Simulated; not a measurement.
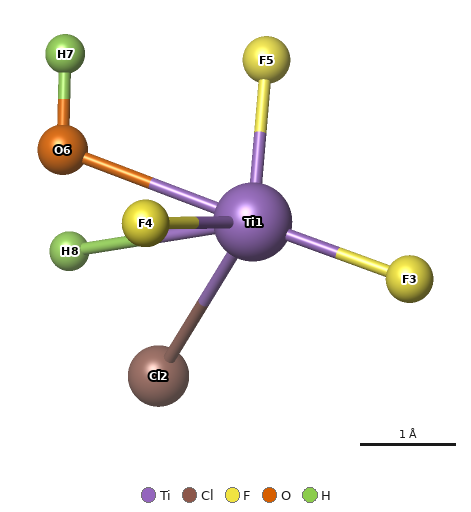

Fig. 1: The structure as given in the input (ball-and-stick view, seen at an oblique angle; atoms are numbered from 1 in the order of the input). Sticks mark near contacts.

## Geometry relaxation of TiH$_{2}$ClOF$_{3}$

The run: geometry relaxation of TiH$_{2}$ClOF$_{3}$. Method and program: RKS LDA/def2-SVP.

The input holds or restrains some coordinates. It belongs to a series of runs on one base structure; here: pulled along the bonds that form and break, towards end A. Figures and captions count atoms from 1; the log counts them from 0 in places.

What the program printed:
```
The last accepted step is kept in [file] (removed where the run ends without a failure and the disk answers)
Engine: dft, aarch64-unknown-linux-gnu
Functional definition: SPW92
  exchange = slater_x
  correlation = pw_c
1278 factors; their error is unknown
mean field evaluation 1: about -45683.9395 eV, gradient 8.3e1 eV
mean field evaluation 2: about -45004.6746 eV, gradient 5.0e2 eV
mean field evaluation 4: about -45678.3462 eV, gradient 1.1e2 eV
mean field evaluation 8: about -45696.8096 eV, gradient 1.7e-1 eV
mean field -45696.75712743 eV, -1679.3248500584 hartree, gradient 2.1e-5 eV, S^2 0.000000; 0 other end points of the search recorded, 0 dependent functions left out
the calculation of the forces begins
reference -45696.75722100 eV, -1679.3248534974 hartree; 38, 38 occupied and 77, 77 virtual orbitals, 1278 factors
relax step   1: F+E_penalty+E_count = -45696.75712743 eV  Δ(F+E_penalty+E_count) = +0.000e0 eV  max|allowed force component| = 3.522e0 eV/Å  E_restraint = 27.33870156 eV  max|allowed force component, restraints' pulls added| = 2.897e1 eV/Å  Δτ_max = 0.0000 Å  (62 SCF iters, accepted)
  distance Ti 0 - O 5 = 2.2200 Å
  distance H 7 - Cl 1 = 1.6941 Å
  distance Ti 0 - Cl 1 = 2.7200 Å
  distance H 7 - O 5 = 1.3605 Å
these checks for a lower state are left out or cut short: starts, cluster_reference, orbital_swaps, neighbouring_geometries, increment
1278 factors; their error is unknown
mean field evaluation 16: about -45697.1681 eV, gradient 1.5e0 eV
mean field -45697.12899450 eV, -1679.3385159214 hartree, gradient 2.4e-5 eV, S^2 0.000000; 0 other end points of the search recorded, 0 dependent functions left out
[... from here on the field's lines of each further geometry are left out, up to the last ...]
relax step   2: F+E_penalty+E_count = -45697.12899450 eV  Δ(F+E_penalty+E_count) = -3.719e-1 eV  max|allowed force component| = 4.567e0 eV/Å  E_restraint = 12.95017402 eV  max|allowed force component, restraints' pulls added| = 2.016e1 eV/Å  Δτ_max = 0.1949 Å  (44 SCF iters, accepted)
relax step   3: F+E_penalty+E_count = -45697.59452760 eV  Δ(F+E_penalty+E_count) = -4.655e-1 eV  max|allowed force component| = 6.356e0 eV/Å  E_restraint = 4.44109922 eV  max|allowed force component, restraints' pulls added| = 1.155e1 eV/Å  Δτ_max = 0.1948 Å  (40 SCF iters, accepted)
relax step   4: F+E_penalty+E_count = -45698.35044154 eV  Δ(F+E_penalty+E_count) = -7.559e-1 eV  max|allowed force component| = 4.987e0 eV/Å  E_restraint = 0.73511726 eV  max|allowed force component, restraints' pulls added| = 6.980e0 eV/Å  Δτ_max = 0.1935 Å  (39 SCF iters, accepted)
relax step   5: F+E_penalty+E_count = -45699.04768605 eV  Δ(F+E_penalty+E_count) = -6.972e-1 eV  max|allowed force component| = 1.926e0 eV/Å  E_restraint = 0.08509293 eV  max|allowed force component, restraints' pulls added| = 2.256e0 eV/Å  Δτ_max = 0.1909 Å  (36 SCF iters, accepted)
relax step   6: F+E_penalty+E_count = -45699.13043319 eV  Δ(F+E_penalty+E_count) = -8.275e-2 eV  max|allowed force component| = 1.629e0 eV/Å  E_restraint = 0.05460868 eV  max|allowed force component, restraints' pulls added| = 1.239e0 eV/Å  Δτ_max = 0.1949 Å  (37 SCF iters, accepted)
relax step   7: F+E_penalty+E_count = -45699.18240745 eV  Δ(F+E_penalty+E_count) = -5.197e-2 eV  max|allowed force component| = 1.841e0 eV/Å  E_restraint = 0.05136719 eV  max|allowed force component, restraints' pulls added| = 1.946e-1 eV/Å  Δτ_max = 0.1870 Å  (37 SCF iters, accepted)
relax step   8: F+E_penalty+E_count = -45699.19075020 eV  Δ(F+E_penalty+E_count) = -8.343e-3 eV  max|allowed force component| = 1.925e0 eV/Å  E_restraint = 0.05576609 eV  max|allowed force component, restraints' pulls added| = 1.963e-1 eV/Å  Δτ_max = 0.0664 Å  (31 SCF iters, accepted)
relax step   9: F+E_penalty+E_count = -45699.19344055 eV  Δ(F+E_penalty+E_count) = -2.690e-3 eV  max|allowed force component| = 1.890e0 eV/Å  E_restraint = 0.05583921 eV  max|allowed force component, restraints' pulls added| = 1.583e-1 eV/Å  Δτ_max = 0.0237 Å  (32 SCF iters, accepted)
the calculation of the forces begins
reference -45699.19380606 eV, -1679.4143963468 hartree; 38, 38 occupied and 77, 77 virtual orbitals, 1278 factors
relax step  10: F+E_penalty+E_count = -45699.19371220 eV  Δ(F+E_penalty+E_count) = -2.716e-4 eV  max|allowed force component| = 1.760e0 eV/Å  E_restraint = 0.05279323 eV  max|allowed force component, restraints' pulls added| = 1.482e-1 eV/Å  Δτ_max = 0.0696 Å  (33 SCF iters, accepted)
  distance Ti 0 - O 5 = 3.0972 Å
  distance H 7 - Cl 1 = 2.5686 Å
  distance Ti 0 - Cl 1 = 2.3179 Å
  distance H 7 - O 5 = 0.9930 Å
1278 factors; their error is unknown
mean field evaluation 96: about -45699.2443 eV, gradient 6.3e-2 eV
```

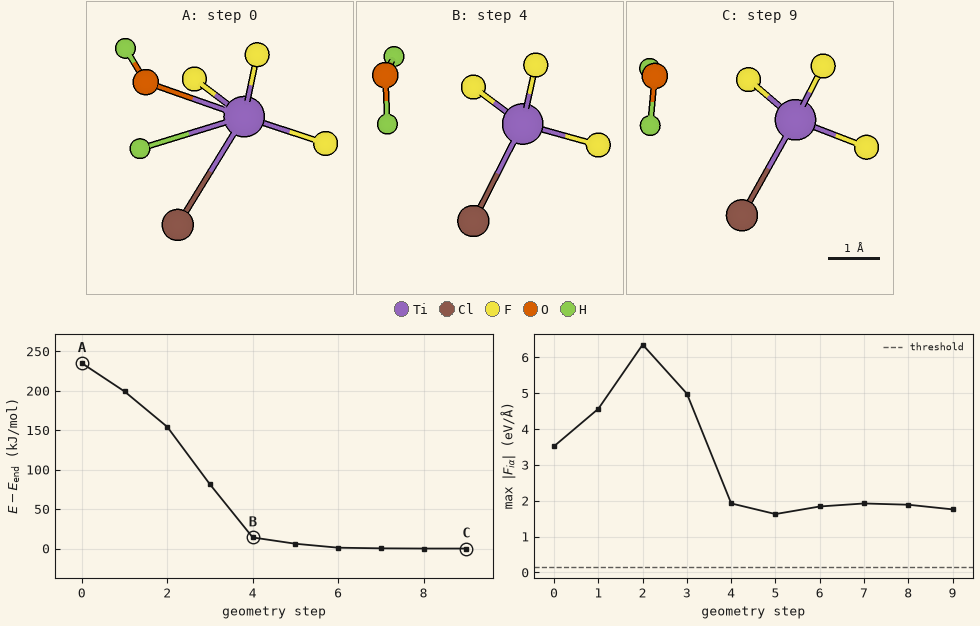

Fig. 2: Frames of the restrained relaxation (ball-and-stick view, seen at a tilt) above the curves, on which the letters mark them (the first geometry is step 0 here and step 1 in the log).

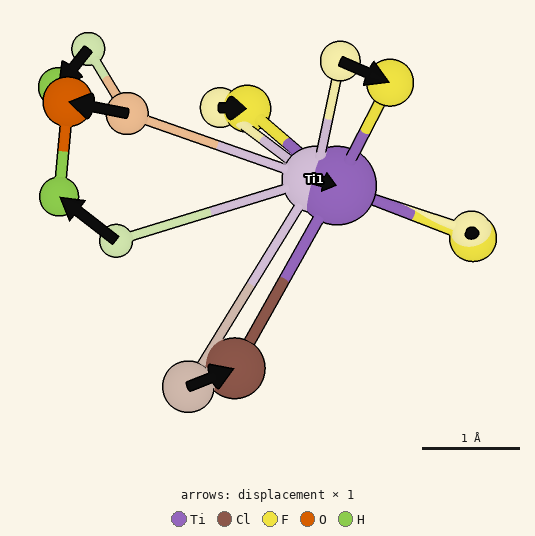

Fig. 3: Start (faint) and end (solid) with the displacements as black arrows, at true length (ball-and-stick view, seen at a tilt). The two geometries are laid on each other by the best rigid fit. H8 moves most after the best rigid fit: 0.75 Å. Largest moves by element: H 0.75 Å, O 0.67 Å, F 0.57 Å, Cl 0.55 Å, Ti 0.24 Å. Among the contacts that change: Ti1–O6 2.220 → 3.097 Å, Ti1–H8 2.424 → 3.085 Å, Ti1–Cl2 2.720 → 2.318 Å, O6–H8 1.361 → 0.993 Å. New bonds form: O6–H8 (1.36 → 0.99 Å). Bonds break: Ti1–O6 (2.22 → 3.10 Å). Among the angles that change: Cl2–Ti1–F4 109.5° → 114.7°, F3–Ti1–F4 109.5° → 105.1°, F3–Ti1–F5 109.5° → 105.8°. The energy falls by 235.1 kJ/mol in 9 geometry steps. The largest force component goes from 3.5 to 1.8 eV/Å. (Atoms are counted from 1 in the order of the input.)

```
mean field -45699.19371220 eV, -1679.4143928971 hartree, gradient 1.6e-5 eV, S^2 0.000000; 1 other end points of the search recorded, 0 dependent functions left out
the calculation of the forces begins
reference -45699.19380606 eV, -1679.4143963468 hartree; 38, 38 occupied and 77, 77 virtual orbitals, 1278 factors
Total energy: -45699.19380606 eV, -1679.4143963468 hartree
Atom 0 at     0.210373     0.102348    -0.035492 Å, force    -0.574511    -0.018728     1.760415 eV/Å
Atom 1 at     0.282454     0.052667     2.280792 Å, force    -0.116396     0.026110    -1.578743 eV/Å
Atom 2 at     1.820739    -0.114918    -0.563194 Å, force     0.015690    -0.017156    -0.000709 eV/Å
Atom 3 at    -0.279883     1.597645    -0.702375 Å, force    -0.005870    -0.020372     0.015901 eV/Å
Atom 4 at    -0.677672    -1.228112    -0.678240 Å, force     0.006456     0.004754    -0.000449 eV/Å
Atom 5 at    -2.717952    -0.007363     0.967343 Å, force     0.895447    -0.194180     0.192693 eV/Å
Atom 6 at    -2.646061    -0.887847     0.538079 Å, force    -0.022639     0.129959     0.068654 eV/Å
Atom 7 at    -2.237898    -0.144120     1.825787 Å, force    -0.198177     0.089613    -0.457762 eV/Å
Dipole moment:     0.035701    -0.284342     0.013187 e Å
```

Trajectory as extended XYZ (Å, eV, eV/Å), 10 frames, from step=1 to step=10:
```
8
Properties=species:S:1:pos:R:3:forces:R:3 step=1 energy=-45696.75713
Ti    0.0000    0.0000    0.0000   -3.5225   0.4077  -0.7769
Cl    0.0000    0.0000    2.7200   -0.6245   0.1002  -2.2355
F     1.7257    0.0000   -0.6094   -2.4621  -0.0302   1.0217
F    -0.8619    1.4933   -0.6094    2.6919  -1.9853   0.2715
F    -0.8619   -1.4933   -0.6094    2.3328   1.6202   0.0319
O    -2.1067    0.0000    0.7000    1.6876   0.3133   2.1103
H    -2.6519   -0.6297    0.1286    0.9951   0.2812   1.4941
H    -1.4892    0.0000    1.9123   -1.0983  -0.7070  -1.9171
8
Properties=species:S:1:pos:R:3:forces:R:3 step=2 energy=-45697.12899
Ti    0.0997    0.0026    0.0281   -4.5673   0.4381  -0.1115
Cl    0.1344    0.0011    2.6809   -0.2836   0.0394  -2.5826
F     1.7309   -0.0003   -0.6095   -1.1773  -0.0101   0.5467
F    -0.8292    1.4665   -0.6023    2.6589  -2.3374   0.6686
F    -0.8319   -1.4676   -0.6038    2.2748   2.0247   0.5496
O    -2.2500    0.0114    0.7969    2.1804   1.0312   2.0545
H    -2.6498   -0.6349    0.1399    0.9545  -0.0630   1.7636
H    -1.6500   -0.0083    1.8025   -2.0404  -1.1229  -2.8890
8
Properties=species:S:1:pos:R:3:forces:R:3 step=3 energy=-45697.59453
Ti    0.1959    0.0060    0.0597   -6.3558   0.3974   0.7007
Cl    0.2617    0.0029    2.6148   -0.0593  -0.0057  -2.7152
F     1.7354   -0.0001   -0.6102    0.8558  -0.0095  -0.3097
F    -0.7939    1.4327   -0.5893    2.6721  -2.3688   0.9206
F    -0.8016   -1.4365   -0.5908    2.2566   2.1533   0.8976
O    -2.3841    0.0301    0.8733    0.2825   0.8587  -0.3694
H    -2.6377   -0.6387    0.1630    1.1380   0.2254   1.9728
H    -1.8216   -0.0261    1.7122   -0.7898  -1.2507  -1.0973
8
Properties=species:S:1:pos:R:3:forces:R:3 step=4 energy=-45698.35044
Ti    0.2384    0.0100    0.0888   -4.9868   0.2176   0.7279
Cl    0.3723    0.0064    2.5013   -0.1455  -0.0189  -2.3906
F     1.7602   -0.0005   -0.6155    0.9364  -0.0091  -0.3646
F    -0.7251    1.3823   -0.5653    1.9962  -1.7143   0.8565
F    -0.7451   -1.3863   -0.5635    1.7077   1.6869   0.9200
O    -2.5693    0.0462    0.9274   -0.7255   0.3212  -1.6932
H    -2.6191   -0.6386    0.1881    0.8114   0.5555   1.8064
H    -1.9582   -0.0492    1.6714    0.4062  -1.0388   0.1376
8
Properties=species:S:1:pos:R:3:forces:R:3 step=5 energy=-45699.04769
Ti    0.2240    0.0306    0.0336   -0.6833  -0.0297   1.9265
Cl    0.3920    0.0168    2.3349   -0.2082  -0.0015  -1.5924
F     1.8002   -0.0211   -0.6091    0.2385  -0.0210  -0.1411
F    -0.5622    1.4051   -0.5800    0.1089   0.3220  -0.1413
F    -0.6578   -1.3397   -0.5276    0.0144  -0.1235  -0.0238
O    -2.7342    0.0497    0.9871    0.3897  -0.6120  -1.5933
H    -2.5833   -0.6492    0.2639   -0.0305   0.9082   1.5965
H    -2.1246   -0.1221    1.7300    0.1706  -0.4425  -0.0310
8
Properties=species:S:1:pos:R:3:forces:R:3 step=6 energy=-45699.13043
Ti    0.2271    0.0698    0.0129   -0.6418   0.0523   1.6018
Cl    0.3502    0.0212    2.3249   -0.1753   0.0417  -1.6294
F     1.8247   -0.0554   -0.5930   -0.1097  -0.0156   0.0320
F    -0.4438    1.4943   -0.6519    0.1862  -0.0228   0.0541
F    -0.6704   -1.2862   -0.5658    0.1024   0.0020   0.0171
O    -2.7253    0.0596    0.9704    0.9116  -1.2906  -0.8593
H    -2.6608   -0.7736    0.3923   -0.0623   1.2386   0.9995
H    -2.1477   -0.1594    1.7429   -0.2112  -0.0055  -0.2158
8
Properties=species:S:1:pos:R:3:forces:R:3 step=7 energy=-45699.18241
Ti    0.1934    0.1082   -0.0295   -0.3758  -0.1016   1.8407
Cl    0.2799    0.0829    2.2867   -0.1105   0.0137  -1.6246
F     1.7987   -0.1509   -0.5655   -0.1197   0.0280   0.0206
F    -0.2965    1.5971   -0.7040   -0.0064   0.0378  -0.0238
F    -0.7292   -1.2241   -0.6288   -0.0007   0.0191  -0.0155
O    -2.7318   -0.0255    0.9874    0.9024   0.0773   0.3209
H    -2.5310   -0.8218    0.4596   -0.0487  -0.1946  -0.0808
H    -2.2295   -0.1956    1.8269   -0.2406   0.1202  -0.4376
8
Properties=species:S:1:pos:R:3:forces:R:3 step=8 energy=-45699.19075
Ti    0.2056    0.1181   -0.0302   -0.7672  -0.1176   1.9251
Cl    0.2837    0.0911    2.2844   -0.0907   0.0200  -1.5926
F     1.7977   -0.1580   -0.5678    0.1963  -0.0277  -0.0779
F    -0.2691    1.6109   -0.7060   -0.0118   0.0765  -0.0353
F    -0.7380   -1.2013   -0.6241    0.0611  -0.0064  -0.0483
O    -2.7207   -0.0301    0.9751    0.8667  -0.1297   0.1968
H    -2.5763   -0.8656    0.4806   -0.0429   0.0756   0.0559
H    -2.2287   -0.1947    1.8208   -0.2115   0.1094  -0.4237
8
Properties=species:S:1:pos:R:3:forces:R:3 step=9 energy=-45699.19344
Ti    0.2056    0.1136   -0.0300   -0.6888  -0.0765   1.8898
Cl    0.2861    0.0799    2.2844   -0.1065   0.0230  -1.5840
F     1.8022   -0.1452   -0.5664    0.1583  -0.0266  -0.0600
F    -0.2735    1.6060   -0.7049   -0.0180   0.0644  -0.0251
F    -0.7212   -1.2094   -0.6360    0.0215  -0.0290  -0.0453
O    -2.7217   -0.0244    0.9728    0.8701  -0.0461   0.2451
H    -2.5957   -0.8691    0.4937   -0.0247  -0.0121   0.0032
H    -2.2277   -0.1811    1.8190   -0.2119   0.1029  -0.4237
8
Properties=species:S:1:pos:R:3:forces:R:3 step=10 energy=-45699.19371
Ti    0.2104    0.1023   -0.0355   -0.5745  -0.0187   1.7604
Cl    0.2825    0.0527    2.2808   -0.1164   0.0261  -1.5787
F     1.8207   -0.1149   -0.5632    0.0157  -0.0172  -0.0007
F    -0.2799    1.5976   -0.7024   -0.0059  -0.0204   0.0159
F    -0.6777   -1.2281   -0.6782    0.0065   0.0048  -0.0004
O    -2.7180   -0.0074    0.9673    0.8954  -0.1942   0.1927
H    -2.6461   -0.8878    0.5381   -0.0226   0.1300   0.0687
H    -2.2379   -0.1441    1.8258   -0.1982   0.0896  -0.4578
```

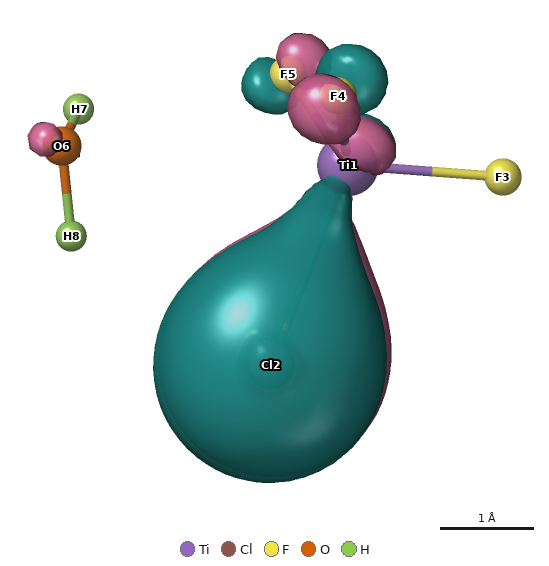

Fig. 4: The HOMO−1 at ±0.1 Å⁻³ᐟ² (teal and pink are the two phases), seen face on. Its energy is −8.24 eV.

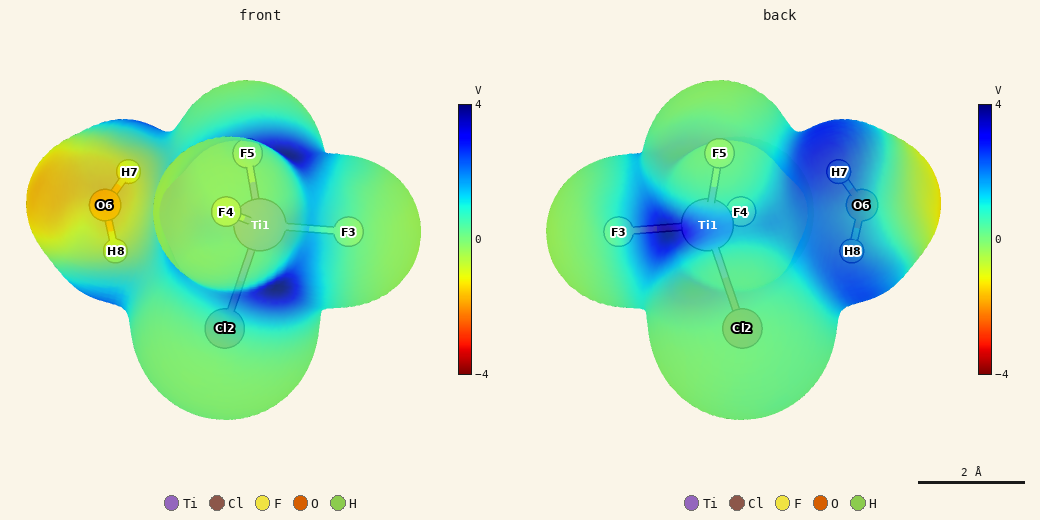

Fig. 5: The electrostatic potential painted on the density surface at 0.004 e/bohr³, seen at a tilt and from behind; the colour scale runs from red (negative) to blue (positive).

This output came from the following input.

Input:
```yaml
crystal:
  periodic: [false, false, false]
  atoms:
    - { symbol: Ti, position_ang: [0.0, 0.0, 0.0] }
    - { symbol: Cl, position_ang: [0.0, 0.0, 2.72] }
    - { symbol: F, position_ang: [1.7257, 0.0, -0.6094] }
    - { symbol: F, position_ang: [-0.8619, 1.4933, -0.6094] }
    - { symbol: F, position_ang: [-0.8619, -1.4933, -0.6094] }
    - { symbol: O, position_ang: [-2.1067, 0.0, 0.7] }
    - { symbol: H, position_ang: [-2.6519, -0.6297, 0.1286] }
    - { symbol: H, position_ang: [-1.4892, 0.0, 1.9123] }
basis:
  gaussian: { orbitals: def2-SVP }
hamiltonian:
  xc: lda
relax:
  f_tol: 0.15
  max_steps: 25
  restrain:
    - { distance: [0, 5], at: 3.12, k: 30.0 }
    - { distance: [7, 1], at: 2.57, k: 30.0 }
    - { distance: [0, 1], at: 2.37, k: 30.0 }
    - { distance: [7, 5], at: 1.01, k: 30.0 }
output:
  orbitals: {}
```

Command:
```bash
dft run input.yaml --threads 4 --pin off --max-ram 5120MiB --backend cpu --events-out ev --progress --plain --runs-dir out
```

Results in brief:

- outcome: converged under the restraints of the input
- total energy: −45699.1938 eV
- mean-field energy: −45699.1938 eV
- largest force (length of the vector) at the end, held atoms and coordinates included: 1.852 eV/Å
- hardware: 4 threads of Arm Neoverse V1, 24 GiB of memory available, shared host
- wall time: 12 s (CPU time 43 s)
- peak memory: 0.18 GiB
